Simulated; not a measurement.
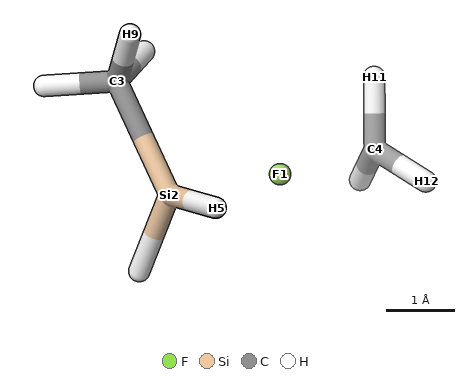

The input geometry (stick view, seen at a tilt; atoms are numbered from 1 in the order of the input). Bond lengths as drawn: C–H 1.07 to 1.09 Å, C–Si 1.89 Å and H–Si 1.45 Å.

Run report: C2H8FSi, molecular dynamics

C2H8FSi, multiplicity 2, set up with UKS BHLYP/6-31G.

It belongs to a series of runs on one base structure; here: dynamics from the start.

The input:
```yaml
crystal:
  periodic: [false, false, false]
  atoms:
    - { symbol: F, position_ang: [-0.6221, 0.1826, -0.6249] }
    - { symbol: Si, position_ang: [-0.0989, 1.0181, 1.0761] }
    - { symbol: C, position_ang: [1.3122, -0.1762, 1.471] }
    - { symbol: C, position_ang: [-1.0264, -0.6336, -2.0649] }
    - { symbol: H, position_ang: [-1.3798, 0.8062, 1.7136] }
    - { symbol: H, position_ang: [0.2328, 2.3044, 0.5067] }
    - { symbol: H, position_ang: [2.1471, 0.3276, 1.9486] }
    - { symbol: H, position_ang: [1.6878, -0.6554, 0.5693] }
    - { symbol: H, position_ang: [0.9785, -0.9626, 2.143] }
    - { symbol: H, position_ang: [-0.5099, -0.0445, -2.8004] }
    - { symbol: H, position_ang: [-0.6261, -1.6125, -1.8765] }
    - { symbol: H, position_ang: [-2.0953, -0.5541, -2.0616] }
magnetization:
  spin_polarized: true
  initial_magnetization: 1
basis:
  gaussian: { orbitals: "6-31G" }
hamiltonian:
  xc: bhlyp
md:
  timestep: 0.5
  n_steps: 150
  ensemble: nve
  temperature: 1000.0
  initial_velocities: maxwell_boltzmann
  seed: 634242
```

Machine: 1 CPU thread, shared host.

Launch command:
```bash
dft run input.yaml --threads 1 --pin off --max-ram 2048MiB --backend cpu --events-out ev --progress --plain --runs-dir out
```

The program's output:
```
Error: YAML parse error: error: line 22 column 7: hamiltonian.xc: unknown variant `bhlyp`, expected one of `lda`, `lda-pw`, `pw92`, `pbe`, `pbesol`, `rpbe`, `revpbe`, `blyp`, `pbe0`, `revpbe0`, `b3lyp`, `b3lyp5`, `hse06`, `wpbeh`, `hiss`, `lc_wpbe`, `cam_b3lyp`, `hf`, `r2scan`, `r2scanh`, `r2scan0`, `r2scan50`
  --> <input>:22:7
   |
20 |   gaussian: { orbitals: "6-31G" }
21 | hamiltonian:
22 |   xc: bhlyp
   |       ^ hamiltonian.xc: unknown variant `bhlyp`, expected one of `lda`, `lda-pw`, `pw92`, `pbe`, `pbesol`, `rpbe`, `revpbe`, `blyp`, `pbe0`, `revpbe0`, `b3lyp`, `b3lyp5`, `hse06`, `wpbeh`, `hiss`, `lc_wpbe`, `cam_b3lyp`, `hf`, `r2scan`, `r2scanh`, `r2scan0`, `r2scan50`
23 | md:
24 |   timestep: 0.5
   |
```

Outcome:

```json
{"quantity": "outcome", "value": "refused by the program"}
```

Diagnosis:

The program refused the input: “YAML parse error: error: line 22 column 7: hamiltonian.xc: unknown variant `bhlyp`, expected one of `lda`, `lda-pw`, `pw92`, `pbe`, `pbesol`, `rpbe`, `revpbe`, `blyp`, `pbe0`, `revpbe0`, `b3lyp`, `b3lyp5`, `hse06`, `wpbeh`, `hiss`, `lc_wpbe`, `cam_b3lyp`, `hf`, `r2scan`, `r2scanh`, `r2scan0`, `r2scan50` --> …”

The BHLYP/6-31G dynamics run behind this (12 atoms in its input) lasted 0.01 s of wall time on one thread (processor not recorded). The program was a development build.
